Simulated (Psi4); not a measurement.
## PN (charge +1): single-point calculation (part 2 of 2)

PN (phosphorous nitride), charge +1, multiplicity 2; CCSD/aug-cc-pVTZ, UHF (Psi4 1.11). The geometry is that of the parent species in another charge or spin state.

Geometry of the input (Å):
```
N  0.0000  0.0000  0.0000
P  0.0000  0.0000  1.4909
```

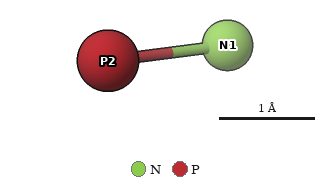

**Figure 1.** The structure (ball-and-stick view, seen at a tilt; atoms are numbered from 1 in the order of the input).

### Log, continued
```
   Calculation information:
      Number of threads:                 1
      Number of atoms:                   2
      Number of AO shells:              30
      Number of SO shells:              30
      Number of primitives:             94
      Number of atomic orbitals:       114
      Number of basis functions:        96

      Number of irreps:                  1
      Integral cutoff                 1.00e-12
      Number of functions per irrep: [  96 ]

 OEINTS: Overlap, kinetic, potential, dipole, and quadrupole integrals
         stored in file 35.

      Computing two-electron integrals...done
      Computed 2135323 non-zero two-electron integrals.
        Stored in file 33.

	Wfn Parameters:
	--------------------
	Wavefunction         = CCSD
	Number of irreps     = 1
	Number of MOs        = 96
	Number of active MOs = 90
	AO-Basis             = NONE
	Semicanonical        = false
	Reference            = UHF
	Print Level          = 1

	IRREP	# MOs	# FZDC	# DOCC	# SOCC	# VIRT	# FZVR
	-----	-----	------	------	------	------	------
	 A	   96	    6	    4	    1	    85	    0
	Transforming integrals...
	IWL integrals will be deleted.
	(OO|OO)...
	Presorting SO-basis two-electron integrals.
	Sorting File: SO Ints (nn|nn) nbuckets = 1
	Constructing frozen core operators
	Starting AA/AB first half-transformation.
	Sorting AA/AB half-transformed integrals.
	Starting BB first half-transformation.
	Sorting BB half-transformed integrals.
	First half integral transformation complete.
	Starting AA second half-transformation.
	Starting AB second half-transformation.
	Starting BB second half-transformation.
	Two-electron integral transformation complete.
	(OO|OV)...
	Starting AA second half-transformation.
	Starting AB second half-transformation.
	Starting BB second half-transformation.
	Two-electron integral transformation complete.
	(OO|VV)...
	Starting AA second half-transformation.
	Starting AB second half-transformation.
	Starting BB second half-transformation.
	Two-electron integral transformation complete.
	(OV|OO)...
	Starting AA/AB first half-transformation.
	Sorting AA/AB half-transformed integrals.
	Starting BB first half-transformation.
	Sorting BB half-transformed integrals.
	First half integral transformation complete.
	Starting AA second half-transformation.
	Starting AB second half-transformation.
	Starting BB second half-transformation.
	Two-electron integral transformation complete.
	(OV|OV)...
	Starting AA second half-transformation.
	Starting AB second half-transformation.
	Starting BB second half-transformation.
	Two-electron integral transformation complete.
	(OV|VV)...
	Starting AA second half-transformation.
	Starting AB second half-transformation.
	Starting BB second half-transformation.
	Two-electron integral transformation complete.
	(VV|OO)...
	Starting AA/AB first half-transformation.
	Sorting AA/AB half-transformed integrals.
	Starting BB first half-transformation.
	Sorting BB half-transformed integrals.
	First half integral transformation complete.
	Starting AA second half-transformation.
	Starting AB second half-transformation.
	Starting BB second half-transformation.
	Two-electron integral transformation complete.
	(VV|OV)...
	Starting AA second half-transformation.
	Starting AB second half-transformation.
	Starting BB second half-transformation.
	Two-electron integral transformation complete.
	(VV|VV)...
	Starting AA second half-transformation.
	Starting AB second half-transformation.
	Starting BB second half-transformation.
	Two-electron integral transformation complete.
	Frozen core energy     =   -407.49010269812283

	Size of irrep 0 of <AB|CD> integrals:     12.745 (MW) /    101.959 (MB)
	Total:                                    12.745 (MW) /    101.959 (MB)

	Size of irrep 0 of <ab|cd> integrals:     13.359 (MW) /    106.872 (MB)
	Total:                                    13.359 (MW) /    106.872 (MB)

	Size of irrep 0 of <Ab|Cd> integrals:     53.436 (MW) /    427.489 (MB)
	Total:                                    53.436 (MW) /    427.489 (MB)

	Size of irrep 0 of <IA|BC> integrals:      3.071 (MW) /     24.565 (MB)
	Total:                                     3.071 (MW) /     24.565 (MB)

	Size of irrep 0 of <ia|bc> integrals:      2.544 (MW) /     20.354 (MB)
	Total:                                     2.544 (MW) /     20.354 (MB)

	Size of irrep 0 of <Ia|Bc> integrals:      3.143 (MW) /     25.146 (MB)
	Total:                                     3.143 (MW) /     25.146 (MB)

	Size of irrep 0 of <iA|bC> integrals:      2.485 (MW) /     19.883 (MB)
	Total:                                     2.485 (MW) /     19.883 (MB)

	Size of irrep 0 of tIjAb amplitudes:       0.146 (MW) /      1.170 (MB)
	Total:                                     0.146 (MW) /      1.170 (MB)

	Nuclear Rep. energy          =     37.26935024365034
	SCF energy                   =   -394.80555832623082
	One-electron energy          =    -40.08735310972398
	Two-electron (AA) energy     =      4.38160186768999
	Two-electron (BB) energy     =      2.19555988001519
	Two-electron (AB) energy     =      8.92538549025962
	Two-electron energy          =     15.50254723796480
	Reference energy             =   -394.80555832623168

	total time  =         11 seconds =       0.18 minutes
            **************************
            *                        *
            *        CCENERGY        *
            *                        *
            **************************

    Nuclear Rep. energy (wfn)     =   37.269350243650337
    SCF energy          (wfn)     = -394.805558326230823
    Reference energy    (file100) = -394.805558326231676

    Input parameters:
    -----------------
    Wave function   =     CCSD
    Reference wfn   =     UHF
    Brueckner       =     No
    Memory (Mbytes) =     1600.0
    Maxiter         =    100
    R_Convergence   =     1.0e-07
    E_Convergence   =     1.0e-09
    Restart         =     Yes
    DIIS            =     Yes
    AO Basis        =     NONE
    ABCD            =     NEW
    Cache Level     =     2
    Cache Type      =     LRU
    Print Level     =     1
    Num. of threads =     1
    # Amps to Print =     10
    Print MP2 Amps? =     No
    Analyze T2 Amps =     No
    Print Pair Ener =     No
    Local CC        =     No
    SCS-MP2         =     False
    SCSN-MP2        =     False
    SCS-CCSD        =     False

MP2 correlation energy -0.2400493817478233
                Solving CC Amplitude Equations
                ------------------------------
  Iter             Energy              RMS        T1Diag      D1Diag    New D1Diag    D2Diag
  ----     ---------------------    ---------   ----------  ----------  ----------   --------
     0        -0.240049381747823    0.000e+00    0.000000    0.000000    0.000000    0.000000
     1        -0.253194456392580    1.209e-01    0.036422    0.000000    0.000000    0.000000
     2        -0.271456036376556    6.381e-02    0.057338    0.000000    0.000000    0.000000
     3        -0.284423236049476    5.368e-02    0.094409    0.000000    0.000000    0.000000
     4        -0.289381580513297    2.831e-02    0.122185    0.000000    0.000000    0.000000
     5        -0.291368450634330    1.147e-02    0.131712    0.000000    0.000000    0.000000
     6        -0.292068578433662    4.978e-03    0.134697    0.000000    0.000000    0.000000
     7        -0.292141206377677    1.774e-03    0.134885    0.000000    0.000000    0.000000
     8        -0.292220962386058    9.374e-04    0.135071    0.000000    0.000000    0.000000
     9        -0.292237763278524    4.128e-04    0.135098    0.000000    0.000000    0.000000
    10        -0.292239337192089    1.860e-04    0.135079    0.000000    0.000000    0.000000
    11        -0.292242421192100    6.475e-05    0.135081    0.000000    0.000000    0.000000
    12        -0.292242950128076    2.563e-05    0.135079    0.000000    0.000000    0.000000
    13        -0.292244443647358    8.964e-06    0.135081    0.000000    0.000000    0.000000
    14        -0.292244359449010    3.346e-06    0.135081    0.000000    0.000000    0.000000
    15        -0.292244445723728    1.643e-06    0.135081    0.000000    0.000000    0.000000
    16        -0.292244386003579    8.155e-07    0.135081    0.000000    0.000000    0.000000
    17        -0.292244403421912    4.536e-07    0.135081    0.000000    0.000000    0.000000
    18        -0.292244421287365    2.638e-07    0.135081    0.000000    0.000000    0.000000
    19        -0.292244425425349    1.162e-07    0.135081    0.000000    0.000000    0.000000
    20        -0.292244421731640    4.815e-08    0.135081    0.000000    0.000000    0.000000
    21        -0.292244417730693    3.133e-08    0.135081    0.000000    0.000000    0.000000
    22        -0.292244413529182    2.054e-08    0.135081    0.000000    0.000000    0.000000
    23        -0.292244410428504    1.206e-08    0.135081    0.000000    0.000000    0.000000
    24        -0.292244409681987    4.513e-09    0.135081    0.000000    0.000000    0.000000
    25        -0.292244409600581    1.309e-09    0.135081    0.000000    0.000000    0.000000

    Iterations converged.

    Largest TIA Amplitudes:
              2   0        -0.1830721295
              3   1        -0.1830721295
              2   1        -0.0752994299
              3   0         0.0752994299
              2   4        -0.0354399755
              3   5        -0.0354399755
              2  13        -0.0305164757
              3  14        -0.0305164757
              2  16         0.0229665008
              3  17         0.0229665008

    Largest Tia Amplitudes:
              2   1        -0.1514815961
              3   2         0.1514815961
              1   0        -0.1068977018
              2  13        -0.0456221671
              3  14         0.0456221671
              2  35        -0.0382129282
              3  36         0.0382129282
              2  10        -0.0348382294
              3  11         0.0348382294
              1   7        -0.0325852780

    Largest TIJAB Amplitudes:
      3   2   1   0        -0.0227494706
      3   2  42  41        -0.0126465855
      4   2   6   0         0.0106688452
      4   3   6   1         0.0106688452
      4   2   2   0         0.0104998205
      4   3   2   1         0.0104998205
      4   2  15   0        -0.0097648265
      4   3  15   1        -0.0097648265
      3   2  28   0        -0.0096361906
      3   2  29   1         0.0096361906

    Largest Tijab Amplitudes:
      3   2   2   1         0.0616960465
      2   1   1   0        -0.0442098245
      3   1   2   0         0.0442098245
      2   1   3   1        -0.0191183957
      3   1   3   2         0.0191183957
      3   2  10   2        -0.0130830177
      3   2  11   1         0.0130830177
      3   2  13   2        -0.0122342952
      3   2  14   1         0.0122342952
      3   2  20  19         0.0120597030

    Largest TIjAb Amplitudes:
      2   2   0   1         0.0953866877
      3   3   1   2        -0.0953866877
      2   1   0   0         0.0576734828
      3   1   1   0         0.0576734828
      2   3   0   2        -0.0565932663
      3   2   1   1         0.0565932663
      4   1   0   1         0.0544975611
      4   1   1   2         0.0544975611
      1   2   0   0        -0.0410735707
      1   3   1   0         0.0410735707

    SCF energy       (wfn)                    = -394.805558326230823
    Reference energy (file100)                = -394.805558326231676

    Opposite-spin MP2 correlation energy      =   -0.174580601990342
    Same-spin MP2 correlation energy          =   -0.065468779757482
    Singles MP2 correlation energy            =   -0.000000000000000
    MP2 correlation energy                    =   -0.240049381747823
      * MP2 total energy                      = -395.045607707979514

    Opposite-spin CCSD correlation energy     =   -0.235949380229748
    Same-spin CCSD correlation energy         =   -0.056295029370836
    Singles CCSD correlation energy           =    0.000000000000003
    CCSD correlation energy                   =   -0.292244409600581
      * CCSD total energy                     = -395.097802735832261
```

### Summary

```csv
quantity,value
outcome,converged
total energy,−395.097803 hartree
SCF energy,−394.805558 hartree
MP2 energy,−395.045608 hartree
CCSD energy,−395.097803 hartree
correlation energy,−0.292244 hartree
basis functions,96
T1 diagnostic,0.135
⟨S²⟩,1.475
wall time,59 s
peak memory,1.1 GiB
```

### Notes

Also noted for this run: large T1; spin contaminated. ⟨S²⟩ is 1.47 against 0.75 for a pure state: the solution is spin-contaminated.

Hardware: one thread of Intel Xeon Platinum 8488C (Sapphire Rapids). The host was shared with other jobs.
